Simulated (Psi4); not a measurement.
**Single-point calculation of C$_{4}$H$_{12}$Ge (part 1 of 2)**

System: C$_{4}$H$_{12}$Ge.
Method: r2SCAN/def2-SVP, UKS, dispersion D4 (Psi4 1.11).

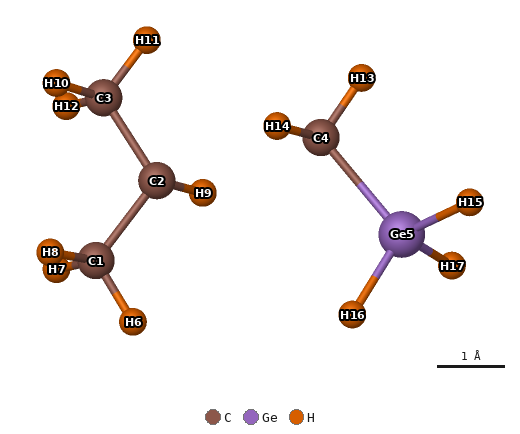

*The structure as given in the input (ball-and-stick view, seen at a tilt; atoms are numbered from 1 in the order of the input). Sticks mark near contacts.*

Bond lengths as drawn: C–C 1.52 Å, C–Ge 1.96 Å, C–H 1.09 to 1.10 Å and Ge–H 1.54 Å.

Key numbers

```csv
quantity,value
outcome,converged
total energy,−2235.997886 hartree
dispersion energy,−0.002281 hartree
basis functions,148
⟨S²⟩,1.007
HOMO,−5.45 eV
LUMO,−2.94 eV
dipole moment,0.66 D
hardware,"1 thread of AMD EPYC (Zen 3), 192 GiB of memory available, shared host"
wall time,69 s
peak memory,1.1 GiB
```

Notes

Further notes kept with the run: spin contaminated. ⟨S²⟩ is 1.01 against 0.00 for a pure state: the solution is spin-contaminated.

The input (job.dat)
```
memory 1600 mb

molecule molecule1 {
  0 1
  C     -1.064240     0.101791     4.206306
  C      0.341540    -0.037559     3.640166
  C      1.026460    -1.274369     4.206756
  C      0.339950    -0.164700    -0.940670
  Ge    -0.357840     1.442150    -1.825170
  H     -1.551620     1.022061     3.874436
  H     -1.048100     0.111451     5.298846
  H     -1.692180    -0.737399     3.889736
  H      0.920740     0.840641     3.954476
  H      0.480520    -2.180179     3.924136
  H      2.048210    -1.370929     3.831056
  H      1.070290    -1.239129     5.298676
  H      1.359330    -0.310640    -1.311300
  H     -0.243350    -1.023440    -1.291830
  H      0.040890     1.437230    -3.312590
  H     -1.892890     1.528870    -1.742710
  H      0.232900     2.701760    -1.161270
  units angstrom
  symmetry c1
}

set globals {
  basis def2-SVP
  reference uks
  guess_mix true
}

set reference uhf
set stability_analysis follow
set max_attempts 5
energy('scf')
set reference uks
set stability_analysis none
set guess read
set guess_mix false

energy_value, wavefunction = energy('r2scan-d4', return_wfn=True)
print_variables()
```

Run as:
```bash
psi4 -n 1 job.dat job.out
```

The program's output
```
Psi4 1.11 release

   => Loading Basis Set <=

    Name: DEF2-SVP
    Role: ORBITAL
    Keyword: BASIS

         ---------------------------------------------------------
                                   SCF
                              UHF Reference
                        1 Threads,   1525 MiB Core
         ---------------------------------------------------------

  ==> Geometry <==

    Molecular point group: c1
    Full point group: C1

    Geometry (in Angstrom), charge = 0, multiplicity = 1:

       Center              X                  Y                   Z               Mass
    ------------   -----------------  -----------------  -----------------  -----------------
         C           -0.922428731962    -0.576444513596     4.058188809006    12.000000000000
         C            0.483351268038    -0.715794513596     3.492048809006    12.000000000000
         C            1.168271268038    -1.952604513596     4.058638809006    12.000000000000
         C            0.481761268038    -0.842935513596    -1.088787190994    12.000000000000
         GE          -0.216028731962     0.763914486404    -1.973287190994    73.921177761000
         H           -1.409808731962     0.343825486404     3.726318809006     1.007825032230
         H           -0.906288731962    -0.566784513596     5.150728809006     1.007825032230
         H           -1.550368731962    -1.415634513596     3.741618809006     1.007825032230
         H            1.062551268038     0.162405486404     3.806358809006     1.007825032230
         H            0.622331268038    -2.858414513596     3.776018809006     1.007825032230
         H            2.190021268038    -2.049164513596     3.682938809006     1.007825032230
         H            1.212101268038    -1.917364513596     5.150558809006     1.007825032230
         H            1.501141268038    -0.988875513596    -1.459417190994     1.007825032230
         H           -0.101538731962    -1.701675513596    -1.439947190994     1.007825032230
         H            0.182701268038     0.758994486404    -3.460707190994     1.007825032230
         H           -1.751078731962     0.850634486404    -1.890827190994     1.007825032230
         H            0.374711268038     2.023524486404    -1.309387190994     1.007825032230

  Running in c1 symmetry.

  Rotational constants: A =      0.17848  B =      0.01529  C =      0.01451 [cm^-1]
  Rotational constants: A =   5350.74060  B =    458.38827  C =    435.00232 [MHz]
  Nuclear repulsion =  277.850892217273383

  Charge       = 0
  Multiplicity = 1
  Electrons    = 68
  Nalpha       = 34
  Nbeta        = 34

  ==> Algorithm <==

  SCF Algorithm Type is DF.
  DIIS enabled.
  MOM disabled.
  Fractional occupation disabled.
  Guess Type is SAD.
  Energy threshold   = 1.00e-06
  Density threshold  = 1.00e-06
  Integral threshold = 1.00e-12

  ==> Primary Basis <==

  Basis Set: DEF2-SVP
    Blend: DEF2-SVP
    Number of shells: 72
    Number of basis functions: 148
    Number of Cartesian functions: 155
    Spherical Harmonics?: true
    Max angular momentum: 2

   => Loading Basis Set <=

    Name: (DEF2-SVP AUX)
    Role: JKFIT
    Keyword: DF_BASIS_SCF

  ==> Integral Setup <==

  DFHelper Memory: AOs need 0.106 GiB; user supplied 1.118 GiB.
  SCF_SUBTYPE=INCORE selected. In-core MEM_DF algorithm will be used.
  Using in-core AOs.

  ==> MemDFJK: Density-Fitted J/K Matrices <==

    J tasked:                   Yes
    K tasked:                   Yes
    wK tasked:                   No
    Memory [MiB]:              1144
    Algorithm:                 Core
    Schwarz Cutoff:           1E-12
    Mask sparsity (%):      24.7535
    Fitting Condition:        1E-10

   => Auxiliary Basis Set <=

  Basis Set: (DEF2-SVP AUX)
    Blend: DEF2-UNIVERSAL-JKFIT
    Number of shells: 232
    Number of basis functions: 782
    Number of Cartesian functions: 967
    Spherical Harmonics?: true
    Max angular momentum: 5

  Minimum eigenvalue in the overlap matrix is 3.3486814661E-03.
  Reciprocal condition number of the overlap matrix is 5.5143620262E-04.
    Using symmetric orthogonalization.

  ==> Pre-Iterations <==

  SCF Guess: Superposition of Atomic Densities via on-the-fly atomic UHF (no occupation information).

   -------------------------
    Irrep   Nso     Nmo
   -------------------------
     A        148     148
   -------------------------
    Total     148     148
   -------------------------

  ==> Iterations <==

                           Total Energy        Delta E     RMS |[F,P]|

   @DF-UHF iter SAD: -2228.21581474223740   -2.22822e+03   0.00000e+00
  Mixing beta HOMO/LUMO orbitals (34,35)
   @DF-UHF iter   1: -2231.74701649438339   -3.53120e+00   1.46710e-02 DIIS/ADIIS
   @DF-UHF iter   2: -2231.80437290387226   -5.73564e-02   1.39877e-02 DIIS/ADIIS
   @DF-UHF iter   3: -2230.59725113318382    1.20712e+00   1.23692e-02 DIIS/ADIIS
   @DF-UHF iter   4: -2232.65945048985623   -2.06220e+00   4.77626e-03 DIIS/ADIIS
   @DF-UHF iter   5: -2233.24417746521704   -5.84727e-01   1.49789e-03 DIIS/ADIIS
   @DF-UHF iter   6: -2233.30390019081096   -5.97227e-02   6.12583e-04 DIIS/ADIIS
   @DF-UHF iter   7: -2233.31679052124082   -1.28903e-02   2.75669e-04 DIIS/ADIIS
   @DF-UHF iter   8: -2233.31955984880642   -2.76933e-03   1.31066e-04 DIIS/ADIIS
   @DF-UHF iter   9: -2233.32048880902312   -9.28960e-04   6.10895e-05 DIIS
   @DF-UHF iter  10: -2233.32076801107632   -2.79202e-04   2.26166e-05 DIIS
   @DF-UHF iter  11: -2233.32079976796149   -3.17569e-05   8.46700e-06 DIIS
   @DF-UHF iter  12: -2233.32080422635681   -4.45840e-06   2.59512e-06 DIIS
   @DF-UHF iter  13: -2233.32080458823293   -3.61876e-07   1.33294e-06 DIIS
   @DF-UHF iter  14: -2233.32080467882497   -9.05920e-08   6.46640e-07 DIIS
  Energy and wave function converged.

    Wavefunction stable under totally symmetric rotations.
    Lowest totally symmetric eigenvalue: 0.157554
    Lowest UHF->UHF stability eigenvalues:
       A 0.157554

    Stability analysis over.

  ==> Post-Iterations <==

   @Spin Contamination Metric:   1.018261513E+00
   @S^2 Expected:                0.000000000E+00
   @S^2 Observed:                1.018261513E+00
   @S   Expected:                0.000000000E+00
   @S   Observed:                0.000000000E+00

    Orbital Energies [Eh]
    ---------------------

    Alpha Occupied:

       1A   -405.191393     2A    -52.118841     3A    -46.220004
       4A    -46.219971     5A    -46.219791     6A    -11.243502
       7A    -11.229737     8A    -11.219519     9A    -11.219270
      10A     -7.175998    11A     -5.154047    12A     -5.153897
      13A     -5.153750    14A     -1.628128    15A     -1.627618
      16A     -1.627379    17A     -1.624142    18A     -1.623720
      19A     -1.052796    20A     -0.918601    21A     -0.865101
      22A     -0.782507    23A     -0.696913    24A     -0.620228
      25A     -0.599179    26A     -0.557797    27A     -0.557064
      28A     -0.536678    29A     -0.482581    30A     -0.478040
      31A     -0.467735    32A     -0.456681    33A     -0.432881
      34A     -0.378116

    Alpha Virtual:

      35A      0.084046    36A      0.160160    37A      0.179819
      38A      0.192290    39A      0.217872    40A      0.226912
      41A      0.231235    42A      0.233543    43A      0.251288
      44A      0.253295    45A      0.269047    46A      0.269759
      47A      0.293315    48A      0.303955    49A      0.366046
      50A      0.372551    51A      0.425064    52A      0.446443
      53A      0.450791    54A      0.520628    55A      0.531230
      56A      0.565553    57A      0.578847    58A      0.614462
      59A      0.620035    60A      0.625314    61A      0.636507
      62A      0.658060    63A      0.673712    64A      0.677776
      65A      0.706784    66A      0.765977    67A      0.806657
      68A      0.826921    69A      0.840099    70A      0.863268
      71A      0.876127    72A      0.885020    73A      0.891895
      74A      0.900566    75A      0.920127    76A      0.924190
      77A      0.926818    78A      0.932916    79A      0.944222
      80A      0.963254    81A      0.980893    82A      1.012809
      83A      1.090557    84A      1.112776    85A      1.125592
      86A      1.129680    87A      1.254396    88A      1.376087
      89A      1.396642    90A      1.527139    91A      1.555777
      92A      1.572738    93A      1.636421    94A      1.641688
      95A      1.720885    96A      1.788952    97A      1.800588
      98A      1.812873    99A      1.818021   100A      1.828480
     101A      1.887605   102A      1.903965   103A      1.904981
     104A      1.921421   105A      2.003467   106A      2.014661
     107A      2.023005   108A      2.053595   109A      2.078481
     110A      2.107367   111A      2.108849   112A      2.115246
     113A      2.142858   114A      2.155033   115A      2.177971
     116A      2.181045   117A      2.192531   118A      2.255572
     119A      2.258289   120A      2.263911   121A      2.300390
     122A      2.422102   123A      2.449707   124A      2.486487
     125A      2.528970   126A      2.545280   127A      2.550028
     128A      2.706959   129A      2.709805   130A      2.737683
     131A      2.834718   132A      2.850056   133A      2.855128
     134A      2.878266   135A      2.932571   136A      2.937008
     137A      2.983963   138A      3.059790   139A      3.086287
     140A      3.090328   141A      3.141289   142A      3.196006
     143A      3.237620   144A      3.275112   145A      3.287476
     146A      3.340573   147A      3.354453   148A      3.416421

    Beta Occupied:

       1A   -405.191199     2A    -52.118905     3A    -46.220086
       4A    -46.220033     5A    -46.219845     6A    -11.256972
       7A    -11.221516     8A    -11.221261     9A    -11.215665
      10A     -7.175812    11A     -5.154296    12A     -5.153963
      13A     -5.153298    14A     -1.628621    15A     -1.628199
      16A     -1.627685    17A     -1.624518    18A     -1.623766
      19A     -1.019335    20A     -0.939131    21A     -0.916935
      22A     -0.738607    23A     -0.704982    24A     -0.603230
      25A     -0.574857    26A     -0.570084    27A     -0.547505
      28A     -0.529964    29A     -0.501240    30A     -0.474628
      31A     -0.468124    32A     -0.458389    33A     -0.454022
      34A     -0.412690

    Beta Virtual:

      35A      0.130272    36A      0.155196    37A      0.185291
      38A      0.191831    39A      0.195970    40A      0.228110
      41A      0.228934    42A      0.234695    43A      0.236625
      44A      0.255547    45A      0.258044    46A      0.276847
      47A      0.293563    48A      0.307092    49A      0.365037
      50A      0.390333    51A      0.444594    52A      0.446227
      53A      0.450537    54A      0.514650    55A      0.521470
      56A      0.554625    57A      0.581832    58A      0.612074
      59A      0.617565    60A      0.632330    61A      0.644245
      62A      0.656770    63A      0.666419    64A      0.700546
      65A      0.724544    66A      0.745258    67A      0.805943
      68A      0.807075    69A      0.844861    70A      0.860302
      71A      0.868356    72A      0.894923    73A      0.896791
      74A      0.903426    75A      0.912366    76A      0.923379
      77A      0.940155    78A      0.941685    79A      0.947464
      80A      0.965391    81A      0.992989    82A      0.994238
      83A      1.096188    84A      1.102961    85A      1.122223
      86A      1.124700    87A      1.258363    88A      1.387955
      89A      1.413124    90A      1.506040    91A      1.547771
      92A      1.556055    93A      1.634554    94A      1.647914
      95A      1.741170    96A      1.767575    97A      1.799243
      98A      1.816533    99A      1.821431   100A      1.845982
     101A      1.860094   102A      1.902811   103A      1.917532
     104A      1.938019   105A      2.011862   106A      2.016226
     107A      2.020339   108A      2.059869   109A      2.083203
     110A      2.110510   111A      2.119398   112A      2.126372
     113A      2.157720   114A      2.160924   115A      2.168624
     116A      2.174766   117A      2.185584   118A      2.221070
     119A      2.248358   120A      2.259285   121A      2.313419
     122A      2.437612   123A      2.447710   124A      2.463814
     125A      2.487092   126A      2.558445   127A      2.572265
     128A      2.684752   129A      2.714483   130A      2.739578
     131A      2.840370   132A      2.849788   133A      2.854399
     134A      2.892037   135A      2.938429   136A      2.947271
     137A      2.979793   138A      3.066084   139A      3.085100
     140A      3.089691   141A      3.128565   142A      3.203590
     143A      3.243270   144A      3.269268   145A      3.275876
     146A      3.348204   147A      3.357752   148A      3.422633

    Final Occupation by Irrep:
              A
    DOCC [    34 ]
    SOCC [     0 ]
    NA   [    34 ]
    NB   [    34 ]

  @DF-UHF Final Energy: -2233.32080467882497

   => Energetics <=

    Nuclear Repulsion Energy =            277.8508922172733833
    One-Electron Energy =               -3659.2407883650939766
    Two-Electron Energy =                1148.0690914689957935
    Total Energy =                      -2233.3208046788249703

  UHF NO Occupations:
  HONO-2 :   32  A 1.9982657
  HONO-1 :   33  A 1.9978228
  HONO-0 :   34  A 1.0271176
  LUNO+0 :   35  A 0.9728824
  LUNO+1 :   36  A 0.0021772
  LUNO+2 :   37  A 0.0017343
  LUNO+3 :   38  A 0.0014045

Computation Completed

Properties will be evaluated at   0.000000,   0.000000,   0.000000 [a0]

Properties computed using the SCF density matrix

 Multipole Moments:

 ------------------------------------------------------------------------------------
     Multipole            Electronic (a.u.)      Nuclear  (a.u.)        Total (a.u.)
 ------------------------------------------------------------------------------------

 L = 1.  Multiply by 2.5417464519 to convert [e a0] to [Debye]
 Dipole X            :         -3.2848623            3.3623637            0.0775013
 Dipole Y            :         13.8359307          -14.0594488           -0.2235181
 Dipole Z            :        -36.6982267           36.7544192            0.0561925
 Magnitude           :                                                    0.2431551

 ------------------------------------------------------------------------------------

	total time  =         17 seconds =       0.28 minutes

   => Loading Basis Set <=

    Name: DEF2-SVP
    Role: ORBITAL
    Keyword: BASIS

   => R2SCAN-D4(BJ,EEQ)ATM: Empirical Dispersion <=

        a1 =       0.515592
        a2 =       5.773429
       alp =      16.000000
        s6 =       1.000000
        s8 =       0.601875
        s9 =       1.000000
        ga =       3.000000
        gc =       2.000000
        wf =       6.000000

         ---------------------------------------------------------
                                   SCF
                              UKS Reference
                        1 Threads,   1525 MiB Core
         ---------------------------------------------------------

  ==> Geometry <==

    Molecular point group: c1
    Full point group: C1

    Geometry (in Angstrom), charge = 0, multiplicity = 1:
```
